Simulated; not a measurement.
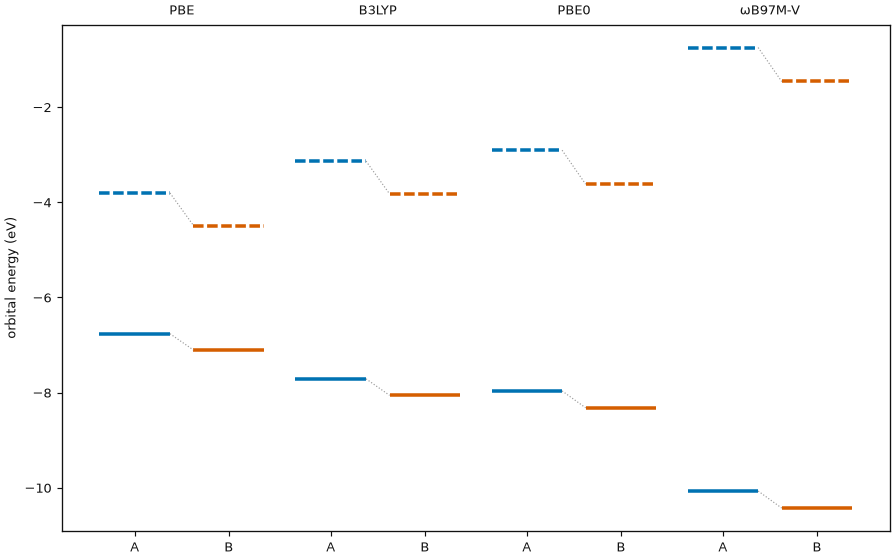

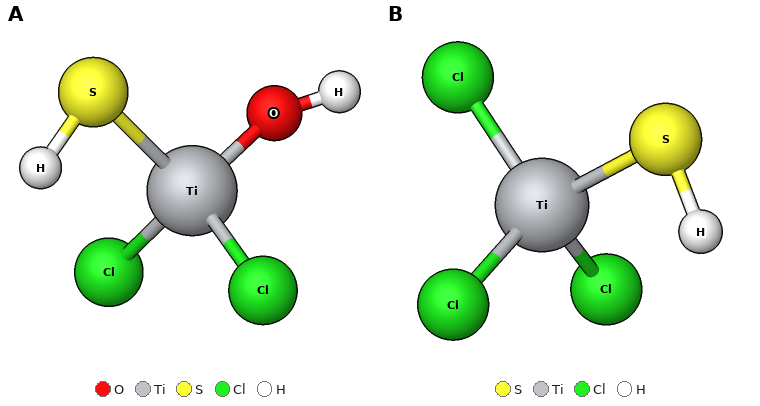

One change: A, TiH₂SOCl₂ (SMILES [OH][Ti]([SH])([Cl])[Cl]), becomes B, TiHSCl₃ (SMILES [SH][Ti]([Cl])([Cl])[Cl]). OH on Ti is replaced by Cl. HOMO (solid) and LUMO (dashed) computed in def2-TZVPP at PBE0-D4/def2-TZVP geometries, both minima by their frequencies, gas phase.

Question: What does the change do to HOMO and LUMO?

Answer: PBE: the HOMO falls by 0.34 eV, the LUMO falls by 0.68 eV, and the separation goes from 2.96 to 2.62 eV. B3LYP: the HOMO falls by 0.35 eV, the LUMO falls by 0.69 eV, and the separation goes from 4.58 to 4.23 eV. PBE0: the HOMO falls by 0.35 eV, the LUMO falls by 0.71 eV, and the separation goes from 5.06 to 4.70 eV. ωB97M-V: the HOMO falls by 0.36 eV, the LUMO falls by 0.71 eV, and the separation goes from 9.32 to 8.97 eV.

Question: Do the functionals agree on the effect?

Answer: They agree on the direction for both levels; the HOMO shift lies between −0.36 and −0.34 eV and the LUMO shift between −0.71 and −0.68 eV, while the separations themselves differ by up to 6.4 eV between functionals.
